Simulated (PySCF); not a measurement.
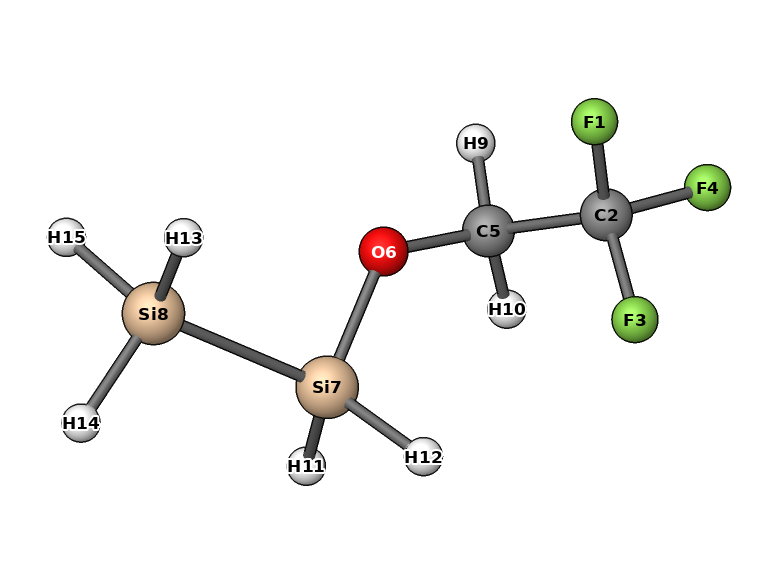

The questions are on IAO charges. The geometry was computed by an optimisation with GFN2-xTB. No frequency run is at hand to confirm it as a minimum. Level of theory: PBE0/pcSseg-1, gas phase (PySCF 2.14.0).

### Which atom carries the highest charge (most positive or least negative)?

C2 (0.80 e).

### And the lowest?

O6 (−0.63 e).

Give the IAO charges atom by atom.

```
atom  value (e)
  F1      −0.28
  C2       0.80
  F3      −0.28
  F4      −0.29
  C5      −0.09
  O6      −0.63
 Si7       0.71
 Si8       0.29
  H9       0.17
 H10       0.14
 H11      −0.14
 H12      −0.13
 H13      −0.09
 H14      −0.11
 H15      −0.09
```

The geometry is semi-empirical. Around Si such bond lengths and angles can be off by a tenth of an ångström or more and by several degrees, and values that hang on the shape move with them.

Run time: the PBE0/pcSseg-1 NMR shielding run behind this (15 atoms in its input) needed 73 s of wall time on one thread of Intel Xeon at 2.5 GHz, with a peak memory of 0.82 GiB. The host was shared with other jobs, which can slow a run.
